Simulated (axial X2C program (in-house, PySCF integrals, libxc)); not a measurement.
## Run report: IrBe, relativistic diatomic calculation

IrBe, single determinant with M_S = 1/2 and |Λ| = 2. Level asked for: B97-3, spin-free X2C-1e, Ir dyall-cv3z, Be dyall-cv3z (cores contracted) (axial X2C program (in-house, PySCF integrals, libxc)).

Input file:
```
{"zs": [77, 4], "q": 0, "bas": ["dyall-cv3z", "dyall-cv3z"], "levels": ["PBE0", "HF", "B97-3"], "cc": true, "r0": 2.24, "thr": -2.0, "nmax": 90, "npts": 10, "nst": 2, "ntry": 6}
```

The line is the task of a batch: nuclear charges, charge, bases, the levels to run, a first guess of the distance and further settings. This report covers B97-3 without spin-orbit coupling. The log is that of the reference distance 1.917 Å.

The run was one of a batch that the task file lists, launched with:
```bash
python <driver script> task.json out
```

Log:
```
spin-free X2C-1e  B97-3
basis functions 232  fitting functions 1130  grid points 5076
iter        total energy     max residual
   1     -17843.978681855     1.12e-01
   2     -17843.979461608     4.44e-03
   3     -17843.979685831     1.56e-02
   4     -17843.979730962     4.25e-03
   5     -17843.979799795     3.54e-03
   6     -17843.979813715     5.74e-04
   7     -17843.979820931     1.08e-03
   8     -17843.979824713     1.87e-04
   9     -17843.979825021     1.60e-04
  10     -17843.979825178     2.61e-05
  11     -17843.979825206     1.64e-05
  12     -17843.979825214     8.62e-06
converged
one-electron -24644.54069831  Coulomb 7071.02649861  exact exchange -94.30841583  xc functional -261.17890033  nuclear repulsion 85.02169064
```

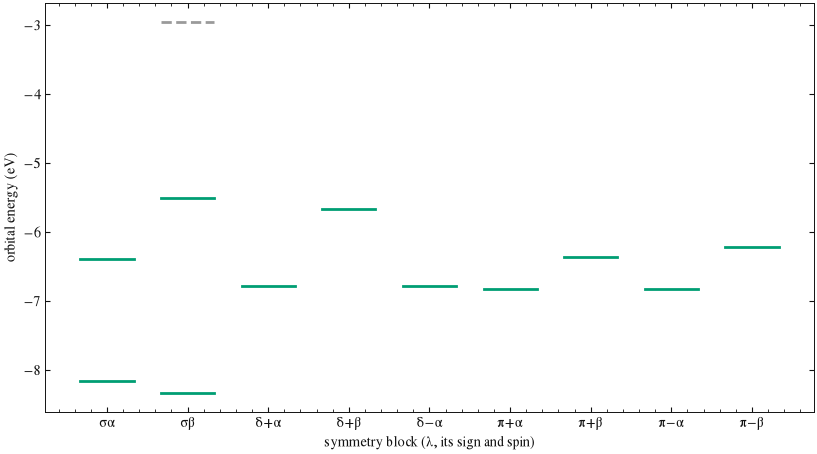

*Orbital energies near the frontier at 1.92 Å, filled (solid) and empty (dashed); a label such as π−α means λ = −1 and α spin.*

The highest filled orbital (σβ; 44 % Ir d, 25 % Be s) lies at −5.51 eV, the lowest empty one (σβ; 44 % Be p, 28 % Ir s) at −2.95 eV.

What the run reported:

| quantity | value |
| --- | --- |
| outcome | not converged in a step after the SCF shown |
| largest ⟨S²⟩ along the curve | 1.28 |
| hardware | 1 thread of AMD EPYC (Zen 3), 24 GiB of memory available, shared host |
| wall time | 10 s |
| peak memory | 0.75 GiB |

Diagnosis:

The SCF whose log is shown converged, but a later step did not. The run therefore gave no full result. ⟨S²⟩ reaches 1.28 where a pure state of this multiplicity has 0.75, so the determinant is spin-contaminated.
